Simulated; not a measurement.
Nb2H3: single-point calculation

Nb2H3 (5 atoms in the cell), computed with DFT, revPBE, plane waves, PAW, no spin polarisation.

The structure was built on a prototype by a generator; it need not be a known phase. Figures and captions count atoms from 1; the log counts them from 0 in places.

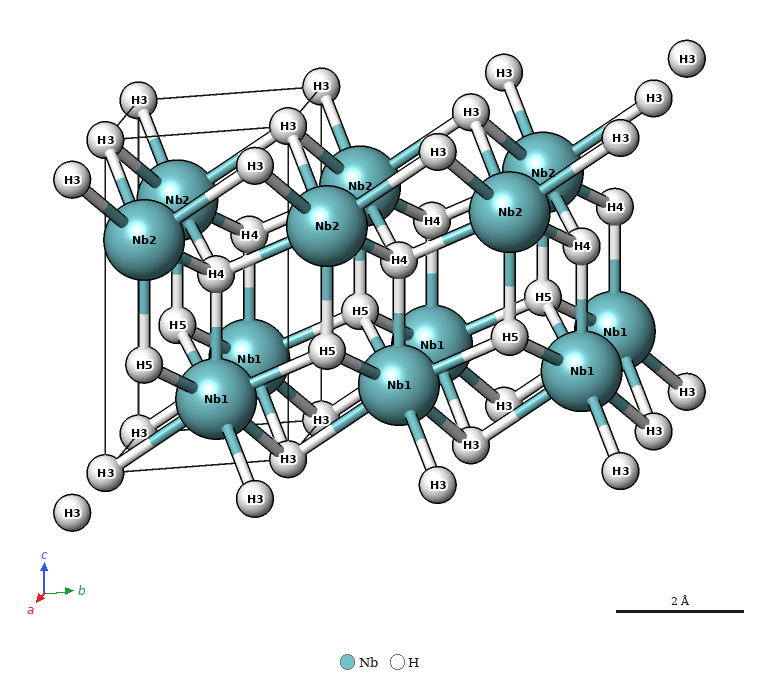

*The structure (ball-and-stick view of the cell of the calculation, repeated 2 × 3 × 1, seen at an oblique angle; atoms are numbered from 1 in the order of the input).*

Input file:
```yaml
crystal:
  lattice:
    - [3.0687934205, 0.0, 0.0]
    - [-1.5343967102, 2.6576530611, 0.0]
    - [0.0, 0.0, 5.3647087969]
  atoms:
    - { symbol: Nb, position: [0.3333333333, 0.6666666667, 0.2345608823] }
    - { symbol: Nb, position: [0.6666666667, 0.3333333333, 0.7654391177] }
    - { symbol: H, position: [0.0, 0.0, 0.0] }
    - { symbol: H, position: [0.3333333333, 0.6666666667, 0.6090746959] }
    - { symbol: H, position: [0.6666666667, 0.3333333333, 0.3909253041] }
basis:
  ecutwfc: "600 eV"
  xc_grid: 1
kpoints:
  mp_grid: { grid: [12, 12, 8] }
hamiltonian:
  xc: revpbe
scf:
  occupations: { method: gaussian, width: 0.1 }
output:
  forces: true
  eigenvalues: true
  stress: true
```

Launched with:
```bash
dft run input.yaml --threads 1 --pin off --max-ram 2560MiB --backend cpu --events-out ev --progress --plain --runs-dir out
```

The program's output:
```
Engine: dft, x86_64-unknown-linux-gnu
Pseudopotentials: kind: paw
Pseudopotential: Nb, paw, valence charge 13, recommended cutoff 420 eV (normal), Nb.paw
Pseudopotential: H, paw, valence charge 1, recommended cutoff 420 eV (normal), H.paw
Functional definition: revPBE
  parameter kappa = 1.245
  parameter beta = 0.06672455060314922
  exchange = pbe_x(kappa = kappa, mu = beta*pi^2/3)
  correlation = pbe_c(beta = beta)
Crystal: 5 atoms, lattice volume = 43.753 Å³
Basis set: ecut = 600 eV, 1461 PW (Γ)
Bands: 20, of which v1, the nominal top of the filled ones, is band 15 counted from 1 (14 counted from 0)
Symmetry: 12 space group operations
Space group: P-3m1 (ITA 164), of the structure as read, at distance tolerance 3.5e-5 Å
k-points: 131 of 1152
Non-local potential: Nb, projectors of the file, l = 0: 3, l = 1: 2, l = 2: 2, l = 3: 1
Non-local potential: H, projectors of the file, l = 0: 2, l = 1: 1
PAW form: soft (Blöchl's): semilocal exchange-correlation on the pseudo side does not see the compensation charge
PAW frozen core: Nb, regenerated for the run's functional, and the local potential with it (the file was generated under x = pbe(κ = 0.804, μ = 0.2195149727645171), c = pbe(β = 0.06672455060314922))
PAW one-centre angular grid: Nb, 590 points (default); XC on 64 Gauss nodes
PAW one-centre angular grid: H, 110 points (default); XC on 64 Gauss nodes
Initial density: superposition of atomic densities (neutral atoms: chi_scale 0, normalization atom), corrected by the library's trained network
Initial wavefunctions: pseudopotential atomic-orbital guess
Functional: x = revpbe(κ = 1.245, μ = 0.2195149727645171), c = pbe(β = 0.06672455060314922)
SCF iter   1: F=—  HF=-9162.952654 eV  |F-HF|=—  |Δ(HF+E_count)|=         —  Δρ=5.57e-3  dr2=6.40e-3  ethr=1.77e-3  ⟨swp⟩=5.5  Hψ=11451  notcnv=0
preconditioner: auto → Kerker (q_TF=auto, 2.548 Å⁻¹)  [metal: Δε(μ)=0.014 eV  Ē_g=6.406 eV  σ=0.100 eV  W_gap=0.08  n_scr=10 (ndim 8)  ℏωp=20.2 eV  f_vac=0.000  D(μ)=2.93/eV (n_scr^D=34)]
SCF iter   2: F=—  HF=-9162.954635 eV  |F-HF|=—  |Δ(HF+E_count)|=   1.98e-3  Δρ=3.26e-3  dr2=2.20e-3  ethr=2.21e-5  ⟨swp⟩=1.5  Hψ=3984  notcnv=0
SCF iter   3: F=—  HF=-9162.955450 eV  |F-HF|=—  |Δ(HF+E_count)|=   8.16e-4  Δρ=3.77e-4  dr2=7.30e-5  ethr=7.60e-6  ⟨swp⟩=2.4  Hψ=3442  notcnv=0
SCF iter   4: F=—  HF=-9162.955452 eV  |F-HF|=—  |Δ(HF+E_count)|=   1.23e-6  Δρ=7.20e-5  dr2=5.01e-6  ethr=2.52e-7  ⟨swp⟩=2.8  Hψ=3946  notcnv=0
SCF iter   5: F=—  HF=-9162.955451 eV  |F-HF|=—  |Δ(HF+E_count)|=   6.35e-7  Δρ=1.61e-5  dr2=3.09e-7  ethr=1.73e-8  ⟨swp⟩=2.0  Hψ=3240  notcnv=0
SCF iter   6: F=-9162.955451 eV  HF=-9162.955451 eV  |F-HF|=6.03e-9  |Δ(HF+E_count)|=   4.47e-8  Δρ=4.97e-6  dr2=1.50e-8  ethr=3.45e-10  ⟨swp⟩=6.4  Hψ=9320  notcnv=0
SCF 1 converged in 6 iterations: F = -9162.955451 eV  dr2 = 1.50e-8
  greatest PAW one-centre occupation: 0.998 electrons in one spin orbital (limit 2), on the Nb atom at site 1 (counted from 0), in its partial waves of l = 0
SCF converged after 6 iterations
Free energy (F): -9162.955451 eV
Harris-Foulkes:  -9162.955451 eV  (|F-HF|=6.03e-9)
Internal energy: -9162.940719 eV  (E = F + TS)
E sigma→0 (E₀):  -9162.948085 eV
Entropy (-TS):   -0.014732 eV (-2.946 meV/atom)
Fermi energy:    15.993722 eV
--- Per-component energies (eV) ---
  E_band       = -179.260353
  E_kinetic    = 832.425078
  E_local      = -1526.029798  (includes V_loc(G=0)·N_el)
  E_nonlocal   = 241.483895
  E_hartree    = 475.601980
  E_xc         = -380.175491
  E_vxc        = -463.278270  (∫ρ·V_xc dr)
  E_paw        = -6157.412524  (= ΣΔE_a)
  E_vpaw       = -215.063465  (= ΣTr[D̂ρ^β])
  E_aug_tail   = -0.000151  (compensation charges beyond the density's cutoff)
  E_ewald      = -2648.709924
  E_core_change = -0.123784  (= ΣΔE_core)
  E_smearing   = -0.014732  (= −TS)
  E_closure    = 0.000000  (closes the sum)
  Σ components = -9162.955451   (vs F -9162.955451, Δ=0.00e0)
--- Forces (eV/Å), atoms counted from 1 ---
  atom   1  Nb     0.00000000    -0.00000000     0.05216153
  atom   2  Nb    -0.00000000     0.00000000    -0.05216153
  atom   3  H      0.00000000    -0.00000000     0.00000000
  atom   4  H      0.00000000    -0.00000000    -0.00704816
  atom   5  H     -0.00000000     0.00000000     0.00704816
  max |Σ_I F_I| component: 3.70e-17 eV/Å
--- Stress (GPa, compression-positive) ---
        3.895771      -0.000000      -0.000000
       -0.000000       3.895771       0.000000
       -0.000000       0.000000       1.527643
  P = ⅓ Tr σ = 3.1064 GPa (31.064 kbar)
--- Band table (eV; the first three rows and the last of 131) ---
  k-point 0: bands = ["-39.0676", "-38.9716", "-15.5762", "-14.8279", "-14.7520", "-14.7520", "-14.6722", "-14.6722", "5.9443", "9.5187", "10.6455", "14.9188", "15.4893", "15.4893", "16.0646", "16.0646", "17.1828", "17.1828", "18.9863", "18.9863"]
  k-point 1: bands = ["-39.0647", "-38.9746", "-15.5510", "-14.8561", "-14.7496", "-14.7496", "-14.6746", "-14.6746", "6.0492", "9.2873", "10.8228", "14.6901", "15.4605", "15.4605", "16.0189", "16.0189", "17.2970", "17.2970", "18.9808", "18.9808"]
  k-point 2: bands = ["-39.0566", "-38.9828", "-15.4798", "-14.9345", "-14.7429", "-14.7429", "-14.6813", "-14.6813", "6.3518", "8.7744", "11.1908", "14.1519", "15.4072", "15.4072", "15.9068", "15.9068", "17.5912", "17.5912", "18.9317", "18.9317"]
  k-point 130: bands = ["-38.9099", "-38.9099", "-15.3851", "-15.3851", "-15.2754", "-15.1765", "-14.9318", "-14.9318", "9.6056", "9.6554", "9.6554", "13.8981", "13.9224", "13.9224", "16.2870", "16.5598", "18.9138", "18.9138", "21.5153", "21.5153"]
```

Results in brief:

```tsv
quantity	value
outcome	converged
space group (tolerance 0.01 Å)	P-3m1 (164)
electrons treated	29
free energy	−9162.9555 eV
Fermi energy	15.994 eV
gap on the k-point mesh	none (metallic)
pressure	3.11 GPa
largest force (length of the vector)	0.052 eV/Å
hardware	1 thread of Intel Xeon @ 2.50GHz (Skylake/Cascade Lake), 192 GiB of memory available, shared host
wall time	9.9 s
peak memory	0.48 GiB
```

Remarks:

Settings chosen away from the usual ones: basis.ecutwfc set to 600 eV (from 500); hamiltonian.xc set to revpbe (from r2scan); basis.xc_grid set to 1.
